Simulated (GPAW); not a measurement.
# LiCl (honeycomb monolayer): G0W0 with GPAW, start to end, part 2 of 2

Wanted: ground state, empty states, screening and self-energy for LiCl (honeycomb monolayer).

GPAW 26.7.0; LDA and many-body steps on it, plane waves. Known limits of the many-body steps: not at the basis limit.

So far. Step 4 (Bands along the symmetry lines): The gap is 5.941 eV, as in the run before at this level. Step 5 (Empty states on the mesh, 9×9×1 mesh, 252 bands): On this mesh the gap is 5.941 eV.

### Step 6. Screening and self-energy, 9×9×1 mesh, 112 bands, screening to 48 eV

G0W0 replaces the xc potential by the self-energy, built once from these orbitals. Only a window of levels is corrected, while the sums run over the empty bands that the input names.

This step: G0W0 on LDA, plane waves, PAW.

run.py

```python
import json
import numpy as np
from gpaw.mpi import world
from gpaw.response.g0w0 import G0W0

gw = G0W0('full.gpw',
    filename='gw',
    kpts=[0, 6],
    bands=(2, 6),
    ecut=48,
    nbands=112,
    truncation='2D',
    integrate_gamma='sphere',
    q0_correction=True,
    frequencies={'type': 'nonlinear', 'domega0': 0.15, 'omega2': 15.0},
    eta=0.1,
    nblocksmax=True)
gw.calculate()
res = {mode: {k: v for k, v in r.items() if k != 'sigma_eskwn'}
       for mode, r in gw.all_results.items()}

if world.rank == 0:
    with open('result.json', 'w') as f:
        json.dump(res, f, default=lambda x: x.tolist())
```

The run is started by

```
$ mpirun -n 4 gpaw python run.py
```

Numbers of over 12 decimals in the logs are rounded to 6 here.

Output:

```text
Using integrator: PointIntegrator
NonLinearFrequencyDescriptor(from 0.000 to 63.793 eV, 155 points)
Nonperiodic BCs:  [False False  True]
Using integrator: PointIntegrator
NonLinearFrequencyDescriptor(from 0.000 to 63.793 eV, 155 points)
Nonperiodic BCs:  [False False  True]
Applying analytical 2D correction to W:
    Evaluating Gamma point contribution to W on a 13x13x1 grid
  ___  _ _ _
 |   || | | |
 | | || | | |
 |__ ||_____|
 |___|

BZ k-points: Symmetries present (total): 6

  [... matrices ...]
81 k-points: 9 x 9 x 1 Monkhorst-Pack grid
12 k-points in the irreducible part of the Brillouin zone
       k-points in crystal coordinates                weights
   0:     0.00000000    0.00000000    0.00000000          1/81
   1:     0.11111111    0.00000000    0.00000000          6/81
   2:     0.22222222   -0.11111111    0.00000000          6/81
   3:     0.22222222    0.00000000    0.00000000          6/81
   4:     0.33333333   -0.11111111    0.00000000         12/81
   5:     0.33333333    0.00000000    0.00000000          6/81
   6:     0.33333333    0.33333333    0.00000000          2/81
   7:     0.44444444   -0.22222222    0.00000000          6/81
   8:     0.44444444   -0.11111111    0.00000000         12/81
   9:     0.44444444    0.00000000    0.00000000          6/81
          ...
  11:     0.44444444    0.44444444    0.00000000          6/81

Distributing spins, k-points and bands (1 x 2 x 4) over 1 process
Number of blocks: 4

Quasi particle states:
k-points (IBZ indices): [0, 6]
Band range: (2, 6)
  [... matrices ...]
Computational parameters:
Plane wave cut-off: 48 eV
Number of bands: 112
Coulomb cutoff: 2D
Broadening: 0.1 eV

fxc modes: GW
Kernel: RPA
Using full-frequency real axis integration
Summing all q:

Calculating screened Coulomb potential
2D Coulomb truncation
NonLinearFrequencyDescriptor(from 0.000 to 63.793 eV, 155 points)
Removing empty qpoint cache files...

Calculating chi0 body with:
    Ground state adapter containing:
    Number of spins: 1
    Number of kpoints: 81
    Number of irreducible kpoints: 12
    Number of completely occupied states: 4
    Number of partially occupied states: 4
    Occupied states memory: 2.4609375 M / cpu

    Linear response parametrization:
    q_c: [0.0, 0.0, 0.0]
    Number of frequency points: 155
    Planewave cutoff: 48.0
    Number of bands: 112
    Number of planewaves: 109
    Broadening (eta): 0.1
    comm.size: 4
    kncomm.size: 1
    blockcomm.size: 4

    Memory estimate of potentially large arrays:
        chi0_wGG: 7.024975 M / cpu
Integrating chi0 body.

Symmetries of q_c:
    Direct symmetries (Uq -> q): 6
    Indirect symmetries (TUq -> q): 6
In total 12 allowed symmetries.

  [... matrices ...]
12 groups of equivalent kpoints. 85.185185% reduction.

Integral kind: spectral function
Integrating chi0 head and wings.

Symmetries of q_c:
    Direct symmetries (Uq -> q): 6
    Indirect symmetries (TUq -> q): 6
In total 12 allowed symmetries.

  [... matrices ...]
12 groups of equivalent kpoints. 85.185185% reduction.

Integral kind: spectral function wings

Calculating chi0 body with:
    Ground state adapter containing:
    Number of spins: 1
    Number of kpoints: 81
    Number of irreducible kpoints: 12
    Number of completely occupied states: 4
    Number of partially occupied states: 4
    Occupied states memory: 2.4609375 M / cpu

[... the further q-points ...]

Results:
f:      Occupation numbers
eps:     KS-eigenvalues [eV]
vxc:     KS vxc [eV]
exx:     Exact exchange [eV]
sigma:   Self-energies [eV]
dsigma:  Self-energy derivatives
Z:       Renormalization factors
qp:      QP-energies [eV]

k-point 0 (0): (0.000, 0.000, 0.000)                GW
band       f     eps     vxc     exx   sigma  dsigma       Z      qp
                                                                   GW
   2   1.000  -6.008 -16.678 -20.975   1.609  -0.183   0.845  -8.280
   3   1.000  -6.008 -16.678 -20.975   1.609  -0.183   0.845  -8.281
   4   0.000   0.087  -5.076  -2.141  -1.396  -0.088   0.919   1.502
   5   0.000   1.577  -4.332  -2.043  -0.988  -0.078   0.928   2.783

k-point 1 (6): (0.333, 0.333, 0.000)                GW
band       f     eps     vxc     exx   sigma  dsigma       Z      qp
                                                                   GW
   2   1.000  -6.749 -15.624 -20.249   1.634  -0.211   0.826  -9.218
   3   1.000  -5.854 -15.901 -20.390   1.597  -0.197   0.836  -8.271
   4   0.000   2.301  -5.911  -1.895  -1.734  -0.133   0.883   4.316
   5   0.000   3.798  -5.171  -1.708  -1.526  -0.107   0.904   5.549
```

Elapsed: 1.9 min, on 4 MPI ranks of Arm Neoverse V1, shared host; peak memory 1.7 GiB.

Numbers from this step:

- G0W0 gap on the points computed: 9.773 eV
- least direct G0W0 gap on the computed points: 9.783 eV
- Z at the valence top: 0.8357
- Z at the conduction bottom: 0.9191
- starting gap on the mesh: 5.941 eV
- k of the valence top: 0.3333, 0.3333, 0
- k of the conduction bottom: 0, 0, 0

The gap on the mesh goes from 5.94 eV to 9.77 eV, a correction of +3.83 eV.

Limits: finite bands, cutoff and mesh. v1 is the top filled band, c1 the lowest empty one. The levels before and after the correction (eV, zero at the valence-band top of each column):

|  | conduction bottom | valence top |
| --- | --- | --- |
| Kohn-Sham | 5.94 | 0.00 |
| G0W0 | 9.77 | 0.00 |

|  | level | energy (eV) |
| --- | --- | --- |
| Kohn-Sham | Γ v2-v1 | -0.154 |
| Kohn-Sham | Γ c1 | 5.941 |
| Kohn-Sham | Γ c2 | 7.431 |
| Kohn-Sham | (0.333 0.333 0) v2 | -0.895 |
| Kohn-Sham | (0.333 0.333 0) v1 | 0.000 |
| Kohn-Sham | (0.333 0.333 0) c1 | 8.155 |
| Kohn-Sham | (0.333 0.333 0) c2 | 9.652 |
| G0W0 | Γ v2-v1 | -0.010 |
| G0W0 | Γ c1 | 9.773 |
| G0W0 | Γ c2 | 11.054 |
| G0W0 | (0.333 0.333 0) v2 | -0.947 |
| G0W0 | (0.333 0.333 0) v1 | 0.000 |
| G0W0 | (0.333 0.333 0) c1 | 12.587 |
| G0W0 | (0.333 0.333 0) c2 | 13.819 |

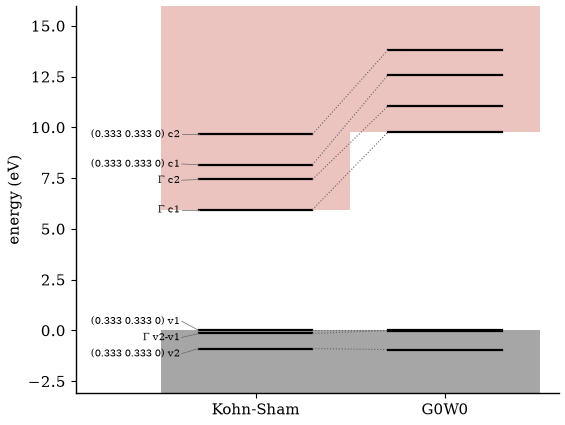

Levels before and after the correction. Shaded: valence and conduction bands.

### Step 7. Where the time went

Times are wall times on 4 MPI ranks of Arm Neoverse V1, shared host, good to a factor of about two.

| step | time | share | memory (GiB) |
| --- | --- | --- | --- |
| relaxation | 39 s | 11 % | 0.99 |
| ground state | 6.1 s | 2 % | 0.75 |
| bands along the symmetry lines | 9.6 s | 3 % | 0.82 |
| empty states on the mesh | 3.3 min | 54 % | 1.4 |
| screening and self-energy | 1.9 min | 31 % | 1.7 |

### Step 8. Outcome

```json
{"LDA gap": "5.94 eV, indirect", "G0W0 gap on the mesh": "9.77 eV", "GW settings": "9×9×1 mesh, 112 bands, screening to 48 eV, full frequency, Hilbert transform", "known limits": "not at the basis limit"}
```

In words: G0W0 moves the gap on the mesh from 5.94 eV to 9.77 eV (+3.83 eV), with Z of 0.84 and 0.92 at the edges. Only 2 of the mesh's irreducible points were corrected, so a valley elsewhere could overtake. The dearest step here is «empty states on the mesh». Bands and cutoff are finite, so the gap is not at the basis limit. The miss can reach some tenths of an eV and take either sign; the mesh is an error of its own. These stock PAW sets were not made for GW. In the G0W0 run levels were corrected at 2 k points alone, so a gap called «on the mesh» is the least over those, and an edge elsewhere would be missed.

[Paths, hosts, dates, memory and timing lines, banners, echoed tables and standing remarks are left out of the program output.]

[Logs are printed without paths, hosts, clocks, repeated set-up lines and the standing remarks that a program may print on its own settings, such as how far it seeks lower states.]

[Runs of the session that timed out or met a known fault of the program may be left out.]

[Hosts, paths, dates, database ids (printed as entryN), source tags and the programs' standing remarks are cut or masked in the printed files.]
